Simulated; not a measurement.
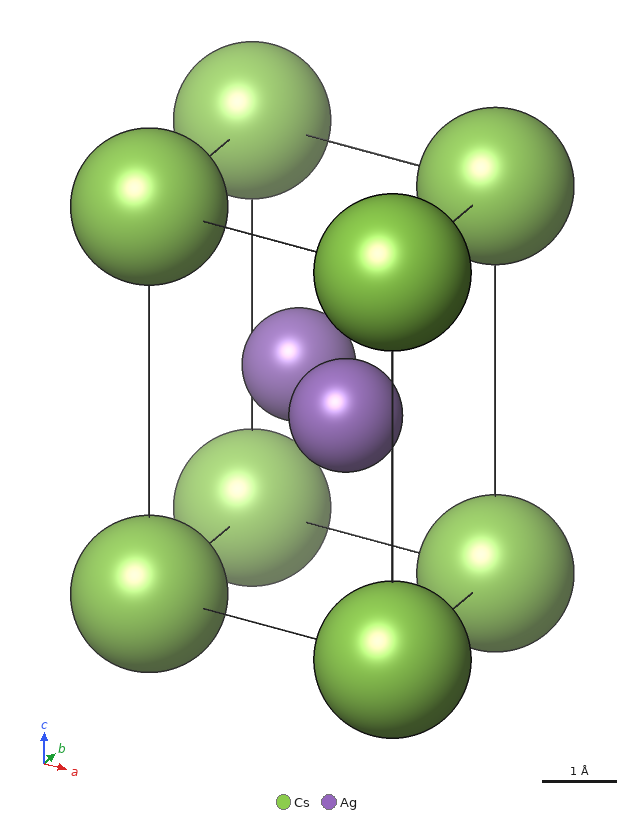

Shown here is a spheres-only view of the crystal, taken slightly off an axis. Lines trace the edges of the conventional unit cell.

CsAg2, AlB₂ type, space group P6/mmm (No. 191), a = 4.850 Å, b = 4.850 Å, c = 5.462 Å, α = 90.00°, β = 90.00°, γ = 120.00°. The model was built from a structure type filled with these elements by a generator (whether the compound takes this form wasn't checked). Earlier steps of the study may have refined or changed the cell and positions. It was run through an electronic-structure code as a DFT input.

This one geometry was computed with an electronic-structure code (DFT, plane waves, PAW) at three levels of theory: r2SCAN, PBE and PBE with spin-orbit coupling.

Q: How does the band gap change with the level of theory?

A: All levels give a metal.

Q: Collect the results in a table.

A:
| level | cutoff (eV) | k-mesh of the run's cell | gap (eV) | pressure (GPa) |
| --- | --- | --- | --- | --- |
| r2SCAN | 500 | 12×12×8 | metal | -1.0 |
| PBE | 420 | 12×12×8 | metal | 0.0 |
| PBE with spin-orbit coupling | 420 | 12×12×8 | metal | 0.0 |

Gaps are taken on the k-mesh, the band path or extra points of each run.

Wall time of the runs with 3 atoms in the input: PBE single point, 58 s; r2SCAN single point, 1.7 min; PBE single point with spin-orbit coupling, 4.3 min. They ran on one thread of Arm Neoverse V1. The times give a sense of scale, and aren't a controlled comparison. The hosts were shared, and the program was a development build.
